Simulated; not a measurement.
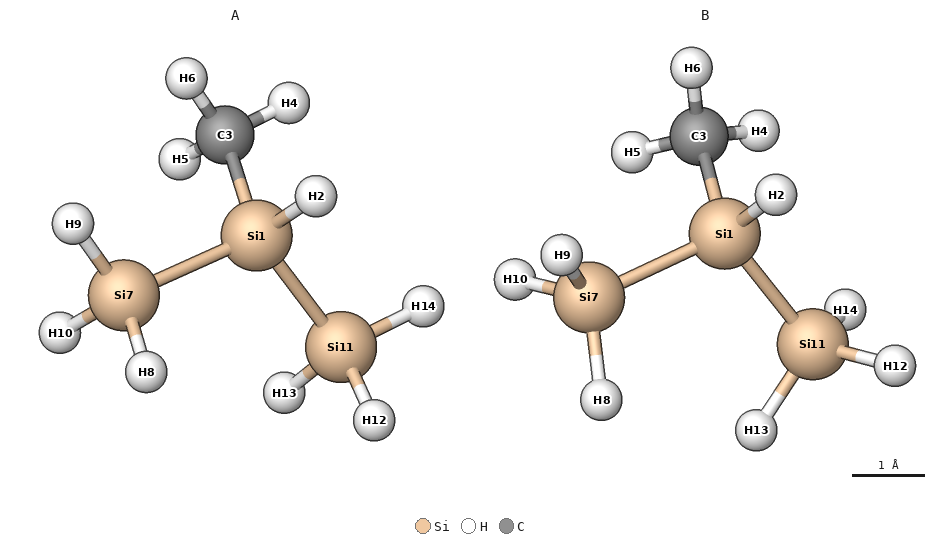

Two geometries of CH$_{10}$Si$_{3}$, drawn at one scale. One is the start of a relaxation, the other its converged end. The picture is a ball-and-stick view, seen from a free direction.

Theory: RKS B3LYP-D4/STO-3G. Set-up: no spin polarisation; force threshold 0.02 eV/Å; at most 40 steps.

> Which of the two is the end point?

Structure A is the relaxed one. The run prepares the start of a later molecular dynamics calculation, from a guessed geometry. H13 moves most after the best rigid fit: 1.14 Å. By element the largest moves are H 1.14 Å, Si 0.22 Å, C 0.06 Å. Among the contacts that change: Si1–Si11 2.218 → 2.257 Å, Si1–C3 1.870 → 1.887 Å, Si11–H13 1.460 → 1.445 Å, Si11–H12 1.460 → 1.445 Å. Among the angles between lasting bonds that change: Si7–Si1–Si11 109.5° → 112.4°, H2–Si1–C3 109.4° → 107.2°, Si1–C3–H5 109.5° → 111.6°. Among other motions, groups turn about Si1–Si11 by about 45°, Si1–Si7 by about 35°, Si1–C3 by about 30°. Over 18 accepted moves (20 points after the start) the energy falls by 20.1 kJ/mol. The largest force component goes from 0.69 to 0.0016 eV/Å. The line search rejected the trial steps at points 5, 6 of the run, counted from 0. The forces were under the threshold at step 7 (counted from 0), but the run went on from there.

Limits of the set-up: STO-3G is a minimal basis, so the numbers are rough.

The B3LYP-D4/STO-3G relaxation behind this (14 atoms in its input) took 61 s (wall time) on one thread of Arm Neoverse V1, with a peak memory of 0.12 GiB. Launch command: `dft run input.yaml --threads 1 --pin off --max-ram 2048MiB --backend cpu --events-out ev --progress --plain --runs-dir out`. The host was shared, so the time is rough. The program was a development build.
